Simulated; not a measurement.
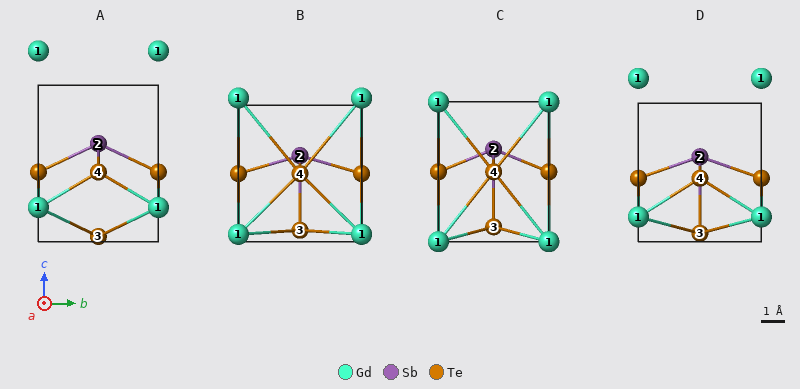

4 geometries from one relaxation of a crystal of GdSbTe₃ (a generated structure, set up in P4mm) (coarse preliminary run), in shuffled order. The picture is a ball-and-stick view of the cell of the calculation, seen along the a axis.

Theory: DFT PBE, scalar-relativistic, plane waves, PAW. (plane-wave cutoff 420 eV; k-point mesh 4 × 4 × 4; occupations gaussian; smearing width 0.1 eV; collinear spin; cell and atoms relaxed; force threshold 0.04 eV/Å; at most 70 steps)

**Put them in the order of the run, from the start to the converged end.**

C, B, D, A. They are steps 0, 3, 7, 14, at +3.039 eV per cell of the calculation, +1.709 eV per cell of the calculation, +0.401 eV per cell of the calculation relative to the last. Over 13 accepted moves (14 points after the start) the energy falls by 3.039 eV per cell of the calculation. The largest force component goes from 1.1 to 0.0073 eV/Å. Pressure: 10.24 GPa at the start and 0.25 GPa at the end. The SCF was repeated once at an unchanged geometry on a basis and grid sized afresh for the cell, which shifted the energy by 24.8 meV per cell of the calculation at most. The Gd atom moves most relative to the cell: 1.53 Å along +c. Largest moves by element: Gd 1.53 Å, Te 0.51 Å, Sb 0.25 Å. The drawn cell changes as follows: a = b 4.949 → 5.378 Å (+8.7 %), c 6.263 → 7.015 Å (+12.0 %); the volume changes by +32.3 %. Some distances before and after: Gd–Te 3.991 → 6.058 Å, Gd–Te 3.991 → 3.122 Å, Sb–Te 3.483 → 4.164 Å, Gd–Te 3.562 → 4.019 Å. Bond angles that change, for instance: Gd–Te–Gd 76.6° → 118.9°, Gd–Te–Sb 79.3° → 108.9°, Gd–Te–Gd 158.5° → 142.2°. The space group stays P4mm (No. 99). The run may lie on a higher electronic state than the lowest, so the end point isn't shown to be the ground-state structure.

The PBE cell relaxation behind this (5 atoms in its input) took 9.8 min of wall time on one thread of Intel Xeon Platinum 8488C (Sapphire Rapids), with a peak memory of 0.69 GiB. Command: `dft run input.yaml --threads 1 --pin off --max-ram 2560MiB --backend cpu --events-out ev --progress --plain --runs-dir out`. The host was shared, so the time is rough. The program was a development build.
